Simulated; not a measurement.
**Molecular dynamics of GeBH₄F (part 1 of 2)**

The run: molecular dynamics of GeBH₄F. Method and program: RKS PBE0/def2-SVP.

It belongs to a series of runs on one base structure; here: dynamics from the last frame of an earlier run. Figures and captions count atoms from 1; the log counts them from 0 in places.

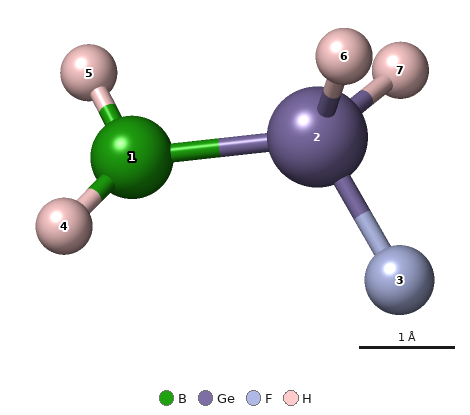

Figure 1. The starting structure (ball-and-stick view, seen at a tilt; atoms are numbered from 1 in the order of the input). Sticks mark near contacts.

### Input file
```yaml
crystal:
  periodic: [false, false, false]
  atoms:
    - { symbol: B, position_ang: [-0.930958, 0.24534, -0.731278] }
    - { symbol: Ge, position_ang: [0.621609, -0.103764, 0.450114] }
    - { symbol: F, position_ang: [0.829805, -1.787022, 0.886416] }
    - { symbol: H, position_ang: [-2.012387, -0.223626, -0.62223] }
    - { symbol: H, position_ang: [-0.753278, 1.208706, -1.423331] }
    - { symbol: H, position_ang: [0.477455, 0.666796, 1.774093] }
    - { symbol: H, position_ang: [2.041545, 0.28467, 0.028102] }
basis:
  gaussian: { orbitals: def2-SVP }
hamiltonian:
  xc: pbe0
md:
  timestep: 0.5
  n_steps: 100
  ensemble: nvt_nose_hoover
  temperature: 500.0
  initial_velocities: maxwell_boltzmann
  seed: 680613
scf:
  lower_state_search: "off"
```

Launch command:
```bash
dft run input.yaml --threads 1 --pin off --max-ram 2048MiB --backend cpu --events-out ev --progress --plain --runs-dir out
```

### What the program printed
```
Engine: dft, aarch64-unknown-linux-gnu
Functional definition: PBE0
  parameter a = 0.25
  parameter kappa = 0.804
  parameter beta = 0.06672455060314922
  exchange = (1 - a)*pbe_x(kappa = kappa, mu = beta*pi^2/3) + a*exact_x
  correlation = pbe_c(beta = beta)
these checks for a lower state are left out or cut short: stability, starts, cluster_reference, orbital_swaps, neighbouring_geometries, increment
857 factors; integrals over basis functions are off by at most 3.1e-4 eV
mean field evaluation 1: about -59953.4936 eV, gradient 3.4e1 eV
mean field evaluation 2: about -59951.0404 eV, gradient 5.4e1 eV
mean field evaluation 4: about -59955.3276 eV, gradient 1.4e0 eV
mean field evaluation 8: about -59955.3406 eV, gradient 1.3e-2 eV
mean field evaluation 16: about -59955.3406 eV, gradient 3.2e-6 eV
mean field -59955.34061921 eV, -2203.3181285664 hartree, gradient 3.2e-6 eV, S^2 0.000000; 0 other end points of the search recorded, 0 dependent functions left out
the calculation of the forces begins
reference -59955.34064405 eV, -2203.3181294793 hartree; 25, 25 occupied and 55, 55 virtual orbitals, 857 factors
md step     0: t =     0.00 fs  T =   500.0 K  F+E_penalty+E_count = -59955.34061921 eV  E_kin = 0.323150 eV  conserved = -59955.01746921 eV  (13 SCF iters)
these checks for a lower state are left out or cut short: stability, starts, cluster_reference, orbital_swaps, neighbouring_geometries, increment
857 factors; integrals over basis functions are off by at most 3.2e-4 eV
mean field -59955.33029004 eV, -2203.3177489766 hartree, gradient 8.1e-7 eV, S^2 0.000000; 0 other end points of the search recorded, 0 dependent functions left out
the calculation of the forces begins
reference -59955.33031492 eV, -2203.3177498907 hartree; 25, 25 occupied and 55, 55 virtual orbitals, 857 factors
md step     1: t =     0.50 fs  T =   484.1 K  F+E_penalty+E_count = -59955.33029004 eV  E_kin = 0.312854 eV  conserved = -59955.01743585 eV  (21 SCF iters)
[... from here on the SCF iterations and repeated set-up lines of each step are left out, up to the last step ...]
md step     2: t =     1.00 fs  T =   448.8 K  F+E_penalty+E_count = -59955.30733864 eV  E_kin = 0.290089 eV  conserved = -59955.01725002 eV  (21 SCF iters)
md step     3: t =     1.50 fs  T =   398.4 K  F+E_penalty+E_count = -59955.27443404 eV  E_kin = 0.257471 eV  conserved = -59955.01696585 eV  (21 SCF iters)
md step     4: t =     2.00 fs  T =   339.2 K  F+E_penalty+E_count = -59955.23586265 eV  E_kin = 0.219224 eV  conserved = -59955.01664496 eV  (21 SCF iters)
md step     5: t =     2.50 fs  T =   278.9 K  F+E_penalty+E_count = -59955.19658254 eV  E_kin = 0.180256 eV  conserved = -59955.01633968 eV  (21 SCF iters)
md step     6: t =     3.00 fs  T =   224.8 K  F+E_penalty+E_count = -59955.16136363 eV  E_kin = 0.145293 eV  conserved = -59955.01609256 eV  (21 SCF iters)
md step     7: t =     3.50 fs  T =   182.9 K  F+E_penalty+E_count = -59955.13410577 eV  E_kin = 0.118209 eV  conserved = -59955.01592984 eV  (14 SCF iters)
md step     8: t =     4.00 fs  T =   157.2 K  F+E_penalty+E_count = -59955.11739132 eV  E_kin = 0.101572 eV  conserved = -59955.01586556 eV  (14 SCF iters)
md step     9: t =     4.50 fs  T =   149.2 K  F+E_penalty+E_count = -59955.11224983 eV  E_kin = 0.096409 eV  conserved = -59955.01590162 eV  (15 SCF iters)
md step    10: t =     5.00 fs  T =   158.1 K  F+E_penalty+E_count = -59955.11811689 eV  E_kin = 0.102166 eV  conserved = -59955.01602998 eV  (14 SCF iters)
md step    11: t =     5.50 fs  T =   180.8 K  F+E_penalty+E_count = -59955.13296139 eV  E_kin = 0.116831 eV  conserved = -59955.01623342 eV  (14 SCF iters)
md step    12: t =     6.00 fs  T =   212.3 K  F+E_penalty+E_count = -59955.15357254 eV  E_kin = 0.137223 eV  conserved = -59955.01648440 eV  (14 SCF iters)
md step    13: t =     6.50 fs  T =   246.7 K  F+E_penalty+E_count = -59955.17601277 eV  E_kin = 0.159442 eV  conserved = -59955.01674618 eV  (21 SCF iters)
md step    14: t =     7.00 fs  T =   277.7 K  F+E_penalty+E_count = -59955.19622775 eV  E_kin = 0.179483 eV  conserved = -59955.01697241 eV  (21 SCF iters)
md step    15: t =     7.50 fs  T =   300.1 K  F+E_penalty+E_count = -59955.21078153 eV  E_kin = 0.193955 eV  conserved = -59955.01711465 eV  (21 SCF iters)
md step    16: t =     8.00 fs  T =   310.7 K  F+E_penalty+E_count = -59955.21760359 eV  E_kin = 0.200825 eV  conserved = -59955.01713553 eV  (21 SCF iters)
md step    17: t =     8.50 fs  T =   309.4 K  F+E_penalty+E_count = -59955.21655320 eV  E_kin = 0.199958 eV  conserved = -59955.01702482 eV  (21 SCF iters)
md step    18: t =     9.00 fs  T =   299.0 K  F+E_penalty+E_count = -59955.20955585 eV  E_kin = 0.193252 eV  conserved = -59955.01680920 eV  (21 SCF iters)
md step    19: t =     9.50 fs  T =   285.0 K  F+E_penalty+E_count = -59955.20014300 eV  E_kin = 0.184171 eV  conserved = -59955.01655415 eV  (21 SCF iters)
md step    20: t =    10.00 fs  T =   273.5 K  F+E_penalty+E_count = -59955.19242200 eV  E_kin = 0.176740 eV  conserved = -59955.01634168 eV  (21 SCF iters)
md step    21: t =    10.50 fs  T =   269.7 K  F+E_penalty+E_count = -59955.18980868 eV  E_kin = 0.174310 eV  conserved = -59955.01623649 eV  (21 SCF iters)
md step    22: t =    11.00 fs  T =   276.3 K  F+E_penalty+E_count = -59955.19402829 eV  E_kin = 0.178591 eV  conserved = -59955.01625916 eV  (21 SCF iters)
md step    23: t =    11.50 fs  T =   292.9 K  F+E_penalty+E_count = -59955.20478798 eV  E_kin = 0.189319 eV  conserved = -59955.01638202 eV  (21 SCF iters)
md step    24: t =    12.00 fs  T =   316.6 K  F+E_penalty+E_count = -59955.22017813 eV  E_kin = 0.204642 eV  conserved = -59955.01655090 eV  (21 SCF iters)
md step    25: t =    12.50 fs  T =   343.4 K  F+E_penalty+E_count = -59955.23749431 eV  E_kin = 0.221909 eV  conserved = -59955.01671394 eV  (21 SCF iters)
md step    26: t =    13.00 fs  T =   369.0 K  F+E_penalty+E_count = -59955.25405287 eV  E_kin = 0.238469 eV  conserved = -59955.01683914 eV  (21 SCF iters)
md step    27: t =    13.50 fs  T =   390.2 K  F+E_penalty+E_count = -59955.26772460 eV  E_kin = 0.252203 eV  conserved = -59955.01691551 eV  (21 SCF iters)
md step    28: t =    14.00 fs  T =   405.0 K  F+E_penalty+E_count = -59955.27715461 eV  E_kin = 0.261754 eV  conserved = -59955.01694254 eV  (21 SCF iters)
md step    29: t =    14.50 fs  T =   412.5 K  F+E_penalty+E_count = -59955.28179431 eV  E_kin = 0.266568 eV  conserved = -59955.01692323 eV  (21 SCF iters)
md step    30: t =    15.00 fs  T =   412.9 K  F+E_penalty+E_count = -59955.28185936 eV  E_kin = 0.266854 eV  conserved = -59955.01686170 eV  (21 SCF iters)
md step    31: t =    15.50 fs  T =   407.7 K  F+E_penalty+E_count = -59955.27825051 eV  E_kin = 0.263501 eV  conserved = -59955.01676601 eV  (21 SCF iters)
md step    32: t =    16.00 fs  T =   399.1 K  F+E_penalty+E_count = -59955.27240813 eV  E_kin = 0.257934 eV  conserved = -59955.01665075 eV  (21 SCF iters)
md step    33: t =    16.50 fs  T =   389.7 K  F+E_penalty+E_count = -59955.26607031 eV  E_kin = 0.251869 eV  conserved = -59955.01653670 eV  (21 SCF iters)
md step    34: t =    17.00 fs  T =   382.2 K  F+E_penalty+E_count = -59955.26094364 eV  E_kin = 0.246991 eV  conserved = -59955.01644674 eV  (21 SCF iters)
md step    35: t =    17.50 fs  T =   378.5 K  F+E_penalty+E_count = -59955.25834244 eV  E_kin = 0.244594 eV  conserved = -59955.01640188 eV  (21 SCF iters)
md step    36: t =    18.00 fs  T =   379.5 K  F+E_penalty+E_count = -59955.25887042 eV  E_kin = 0.245271 eV  conserved = -59955.01641503 eV  (21 SCF iters)
md step    37: t =    18.50 fs  T =   384.8 K  F+E_penalty+E_count = -59955.26222959 eV  E_kin = 0.248724 eV  conserved = -59955.01648784 eV  (21 SCF iters)
md step    38: t =    19.00 fs  T =   392.6 K  F+E_penalty+E_count = -59955.26721839 eV  E_kin = 0.253768 eV  conserved = -59955.01660472 eV  (21 SCF iters)
md step    39: t =    19.50 fs  T =   400.1 K  F+E_penalty+E_count = -59955.27197169 eV  E_kin = 0.258568 eV  conserved = -59955.01673679 eV  (21 SCF iters)
md step    40: t =    20.00 fs  T =   404.0 K  F+E_penalty+E_count = -59955.27442756 eV  E_kin = 0.261102 eV  conserved = -59955.01684257 eV  (21 SCF iters)
md step    41: t =    20.50 fs  T =   402.0 K  F+E_penalty+E_count = -59955.27296870 eV  E_kin = 0.259794 eV  conserved = -59955.01687874 eV  (21 SCF iters)
md step    42: t =    21.00 fs  T =   393.3 K  F+E_penalty+E_count = -59955.26708391 eV  E_kin = 0.254161 eV  conserved = -59955.01681418 eV  (21 SCF iters)
md step    43: t =    21.50 fs  T =   379.5 K  F+E_penalty+E_count = -59955.25782615 eV  E_kin = 0.245254 eV  conserved = -59955.01664844 eV  (21 SCF iters)
md step    44: t =    22.00 fs  T =   364.6 K  F+E_penalty+E_count = -59955.24780338 eV  E_kin = 0.235642 eV  conserved = -59955.01641858 eV  (21 SCF iters)
md step    45: t =    22.50 fs  T =   354.0 K  F+E_penalty+E_count = -59955.24055615 eV  E_kin = 0.228789 eV  conserved = -59955.01620265 eV  (21 SCF iters)
md step    46: t =    23.00 fs  T =   352.6 K  F+E_penalty+E_count = -59955.23937590 eV  E_kin = 0.227901 eV  conserved = -59955.01609001 eV  (21 SCF iters)
md step    47: t =    23.50 fs  T =   363.0 K  F+E_penalty+E_count = -59955.24596954 eV  E_kin = 0.234629 eV  conserved = -59955.01613999 eV  (21 SCF iters)
md step    48: t =    24.00 fs  T =   384.0 K  F+E_penalty+E_count = -59955.25955737 eV  E_kin = 0.248196 eV  conserved = -59955.01635677 eV  (21 SCF iters)
md step    49: t =    24.50 fs  T =   410.6 K  F+E_penalty+E_count = -59955.27684574 eV  E_kin = 0.265376 eV  conserved = -59955.01667734 eV  (21 SCF iters)
md step    50: t =    25.00 fs  T =   435.4 K  F+E_penalty+E_count = -59955.29296561 eV  E_kin = 0.281400 eV  conserved = -59955.01700218 eV  (21 SCF iters)
md step    51: t =    25.50 fs  T =   450.9 K  F+E_penalty+E_count = -59955.30298244 eV  E_kin = 0.291427 eV  conserved = -59955.01723283 eV  (21 SCF iters)
md step    52: t =    26.00 fs  T =   451.8 K  F+E_penalty+E_count = -59955.30339879 eV  E_kin = 0.292019 eV  conserved = -59955.01730485 eV  (21 SCF iters)
md step    53: t =    26.50 fs  T =   436.5 K  F+E_penalty+E_count = -59955.29315121 eV  E_kin = 0.282119 eV  conserved = -59955.01720272 eV  (21 SCF iters)
md step    54: t =    27.00 fs  T =   407.4 K  F+E_penalty+E_count = -59955.27386598 eV  E_kin = 0.263315 eV  conserved = -59955.01695681 eV  (21 SCF iters)
md step    55: t =    27.50 fs  T =   370.4 K  F+E_penalty+E_count = -59955.24939675 eV  E_kin = 0.239391 eV  conserved = -59955.01663154 eV  (21 SCF iters)
md step    56: t =    28.00 fs  T =   333.2 K  F+E_penalty+E_count = -59955.22483091 eV  E_kin = 0.215351 eV  conserved = -59955.01630713 eV  (21 SCF iters)
md step    57: t =    28.50 fs  T =   303.6 K  F+E_penalty+E_count = -59955.20524853 eV  E_kin = 0.196203 eV  conserved = -59955.01605978 eV  (21 SCF iters)
md step    58: t =    29.00 fs  T =   287.5 K  F+E_penalty+E_count = -59955.19454950 eV  E_kin = 0.185800 eV  conserved = -59955.01594014 eV  (15 SCF iters)
md step    59: t =    29.50 fs  T =   287.9 K  F+E_penalty+E_count = -59955.19464804 eV  E_kin = 0.186050 eV  conserved = -59955.01596486 eV  (15 SCF iters)
md step    60: t =    30.00 fs  T =   304.2 K  F+E_penalty+E_count = -59955.20519923 eV  E_kin = 0.196636 eV  conserved = -59955.01611569 eV  (21 SCF iters)
md step    61: t =    30.50 fs  T =   333.1 K  F+E_penalty+E_count = -59955.22385943 eV  E_kin = 0.215265 eV  conserved = -59955.01635162 eV  (21 SCF iters)
md step    62: t =    31.00 fs  T =   368.7 K  F+E_penalty+E_count = -59955.24690975 eV  E_kin = 0.238272 eV  conserved = -59955.01662434 eV  (21 SCF iters)
md step    63: t =    31.50 fs  T =   404.4 K  F+E_penalty+E_count = -59955.27000885 eV  E_kin = 0.261361 eV  conserved = -59955.01689009 eV  (21 SCF iters)
md step    64: t =    32.00 fs  T =   433.7 K  F+E_penalty+E_count = -59955.28889460 eV  E_kin = 0.280303 eV  conserved = -59955.01711469 eV  (21 SCF iters)
md step    65: t =    32.50 fs  T =   451.1 K  F+E_penalty+E_count = -59955.29996500 eV  E_kin = 0.291517 eV  conserved = -59955.01726895 eV  (21 SCF iters)
md step    66: t =    33.00 fs  T =   452.7 K  F+E_penalty+E_count = -59955.30077332 eV  E_kin = 0.292576 eV  conserved = -59955.01732521 eV  (21 SCF iters)
md step    67: t =    33.50 fs  T =   437.3 K  F+E_penalty+E_count = -59955.29047961 eV  E_kin = 0.282652 eV  conserved = -59955.01725958 eV  (21 SCF iters)
md step    68: t =    34.00 fs  T =   406.8 K  F+E_penalty+E_count = -59955.27022422 eV  E_kin = 0.262886 eV  conserved = -59955.01706145 eV  (21 SCF iters)
md step    69: t =    34.50 fs  T =   365.9 K  F+E_penalty+E_count = -59955.24326656 eV  E_kin = 0.236512 eV  conserved = -59955.01674603 eV  (21 SCF iters)
md step    70: t =    35.00 fs  T =   322.7 K  F+E_penalty+E_count = -59955.21467021 eV  E_kin = 0.208533 eV  conserved = -59955.01637241 eV  (21 SCF iters)
md step    71: t =    35.50 fs  T =   285.9 K  F+E_penalty+E_count = -59955.19035965 eV  E_kin = 0.184780 eV  conserved = -59955.01603256 eV  (21 SCF iters)
md step    72: t =    36.00 fs  T =   263.8 K  F+E_penalty+E_count = -59955.17567826 eV  E_kin = 0.170509 eV  conserved = -59955.01582456 eV  (15 SCF iters)
md step    73: t =    36.50 fs  T =   261.4 K  F+E_penalty+E_count = -59955.17388166 eV  E_kin = 0.168922 eV  conserved = -59955.01581159 eV  (15 SCF iters)
md step    74: t =    37.00 fs  T =   278.9 K  F+E_penalty+E_count = -59955.18517993 eV  E_kin = 0.180247 eV  conserved = -59955.01599173 eV  (15 SCF iters)
md step    75: t =    37.50 fs  T =   312.2 K  F+E_penalty+E_count = -59955.20676197 eV  E_kin = 0.201751 eV  conserved = -59955.01630050 eV  (21 SCF iters)
md step    76: t =    38.00 fs  T =   353.8 K  F+E_penalty+E_count = -59955.23377241 eV  E_kin = 0.228685 eV  conserved = -59955.01664233 eV  (21 SCF iters)
md step    77: t =    38.50 fs  T =   395.6 K  F+E_penalty+E_count = -59955.26078020 eV  E_kin = 0.255708 eV  conserved = -59955.01692986 eV  (21 SCF iters)
md step    78: t =    39.00 fs  T =   430.5 K  F+E_penalty+E_count = -59955.28314332 eV  E_kin = 0.278226 eV  conserved = -59955.01711127 eV  (21 SCF iters)
md step    79: t =    39.50 fs  T =   453.7 K  F+E_penalty+E_count = -59955.29785337 eV  E_kin = 0.293234 eV  conserved = -59955.01717591 eV  (21 SCF iters)
md step    80: t =    40.00 fs  T =   463.5 K  F+E_penalty+E_count = -59955.30375940 eV  E_kin = 0.299554 eV  conserved = -59955.01714065 eV  (21 SCF iters)
md step    81: t =    40.50 fs  T =   460.5 K  F+E_penalty+E_count = -59955.30133569 eV  E_kin = 0.297617 eV  conserved = -59955.01703752 eV  (21 SCF iters)
md step    82: t =    41.00 fs  T =   447.2 K  F+E_penalty+E_count = -59955.29222542 eV  E_kin = 0.289029 eV  conserved = -59955.01689275 eV  (21 SCF iters)
md step    83: t =    41.50 fs  T =   427.3 K  F+E_penalty+E_count = -59955.27880151 eV  E_kin = 0.276137 eV  conserved = -59955.01672844 eV  (21 SCF iters)
md step    84: t =    42.00 fs  T =   404.9 K  F+E_penalty+E_count = -59955.26382245 eV  E_kin = 0.261683 eV  conserved = -59955.01655512 eV  (21 SCF iters)
md step    85: t =    42.50 fs  T =   384.6 K  F+E_penalty+E_count = -59955.25020731 eV  E_kin = 0.248576 eV  conserved = -59955.01638364 eV  (21 SCF iters)
md step    86: t =    43.00 fs  T =   370.8 K  F+E_penalty+E_count = -59955.24082053 eV  E_kin = 0.239667 eV  conserved = -59955.01623115 eV  (21 SCF iters)
md step    87: t =    43.50 fs  T =   367.4 K  F+E_penalty+E_count = -59955.23816522 eV  E_kin = 0.237439 eV  conserved = -59955.01612610 eV  (21 SCF iters)
md step    88: t =    44.00 fs  T =   376.8 K  F+E_penalty+E_count = -59955.24392726 eV  E_kin = 0.243551 eV  conserved = -59955.01610414 eV  (21 SCF iters)
md step    89: t =    44.50 fs  T =   399.7 K  F+E_penalty+E_count = -59955.25843835 eV  E_kin = 0.258321 eV  conserved = -59955.01619230 eV  (21 SCF iters)
md step    90: t =    45.00 fs  T =   433.7 K  F+E_penalty+E_count = -59955.28027564 eV  E_kin = 0.280331 eV  conserved = -59955.01639422 eV  (21 SCF iters)
md step    91: t =    45.50 fs  T =   474.2 K  F+E_penalty+E_count = -59955.30625551 eV  E_kin = 0.306444 eV  conserved = -59955.01667295 eV  (21 SCF iters)
md step    92: t =    46.00 fs  T =   514.3 K  F+E_penalty+E_count = -59955.33201761 eV  E_kin = 0.332373 eV  conserved = -59955.01695581 eV  (21 SCF iters)
md step    93: t =    46.50 fs  T =   547.4 K  F+E_penalty+E_count = -59955.35313728 eV  E_kin = 0.353775 eV  conserved = -59955.01715746 eV  (21 SCF iters)
md step    94: t =    47.00 fs  T =   568.7 K  F+E_penalty+E_count = -59955.36643122 eV  E_kin = 0.367524 eV  conserved = -59955.01721071 eV  (20 SCF iters)
md step    95: t =    47.50 fs  T =   576.6 K  F+E_penalty+E_count = -59955.37096372 eV  E_kin = 0.372689 eV  conserved = -59955.01709850 eV  (21 SCF iters)
md step    96: t =    48.00 fs  T =   573.7 K  F+E_penalty+E_count = -59955.36829765 eV  E_kin = 0.370777 eV  conserved = -59955.01686531 eV  (21 SCF iters)
md step    97: t =    48.50 fs  T =   564.9 K  F+E_penalty+E_count = -59955.36182429 eV  E_kin = 0.365081 eV  conserved = -59955.01660139 eV  (21 SCF iters)
md step    98: t =    49.00 fs  T =   556.0 K  F+E_penalty+E_count = -59955.35540839 eV  E_kin = 0.359366 eV  conserved = -59955.01640562 eV  (21 SCF iters)
md step    99: t =    49.50 fs  T =   551.5 K  F+E_penalty+E_count = -59955.35190953 eV  E_kin = 0.356429 eV  conserved = -59955.01634195 eV  (21 SCF iters)
these checks for a lower state are left out or cut short: stability, starts, cluster_reference, orbital_swaps, neighbouring_geometries, increment
857 factors; integrals over basis functions are off by at most 3.3e-4 eV
mean field evaluation 704: about -59955.3522 eV, gradient 8.4e-7 eV
mean field -59955.35221003 eV, -2203.3185545211 hartree, gradient 8.3e-7 eV, S^2 0.000000; 0 other end points of the search recorded, 0 dependent functions left out
the calculation of the forces begins
reference -59955.35223479 eV, -2203.3185554312 hartree; 25, 25 occupied and 55, 55 virtual orbitals, 857 factors
md step   100: t =    50.00 fs  T =   552.6 K  F+E_penalty+E_count = -59955.35221003 eV  E_kin = 0.357151 eV  conserved = -59955.01641622 eV  (21 SCF iters)
```

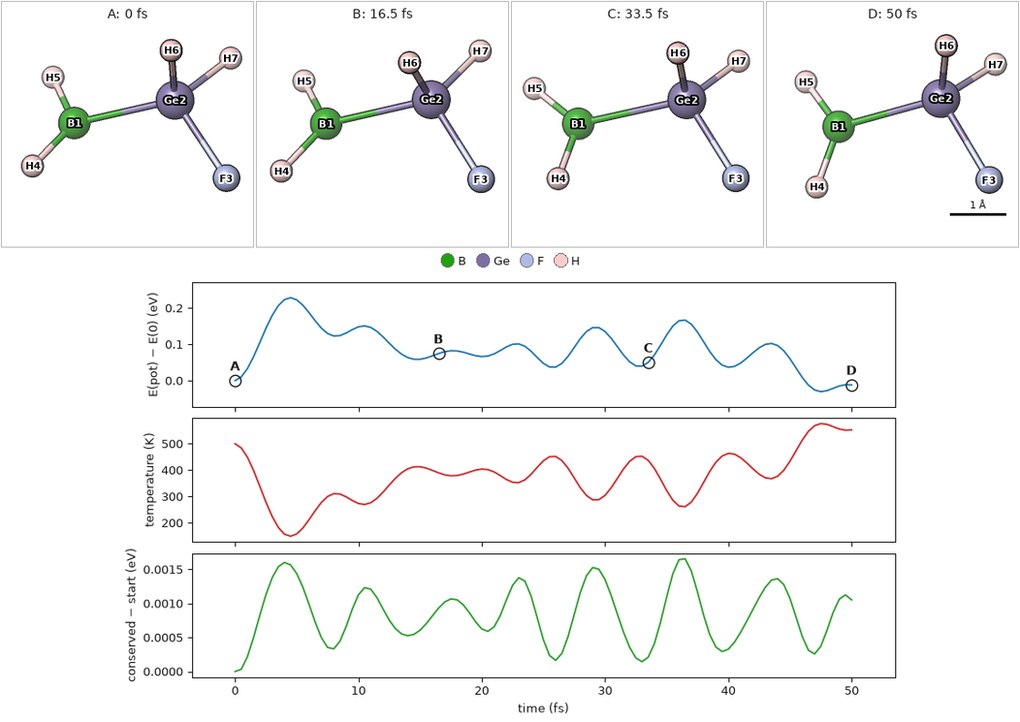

Figure 2. Frames of the molecular dynamics (ball-and-stick, seen at a tilt) above the curves, on which the letters mark them. The trajectory kept here has 101 frames over 50 fs. The temperature starts at 500 K, ranges from 149 to 577 K and averages 414 K over the second half. The potential energy ends 0.012 eV below its first value. The conserved quantity stays within 0.0017 eV. After an unweighted best fit of the last frame on the first, the root-mean-square displacement is 0.27 Å, and H4 has moved furthest (0.49 Å).

The PBE0/def2-SVP dynamics run behind this (7 atoms in its input) took 3.6 min of wall time on one thread of Arm Neoverse V1, with a peak memory of 0.13 GiB. The host was shared, and the program was a development build.
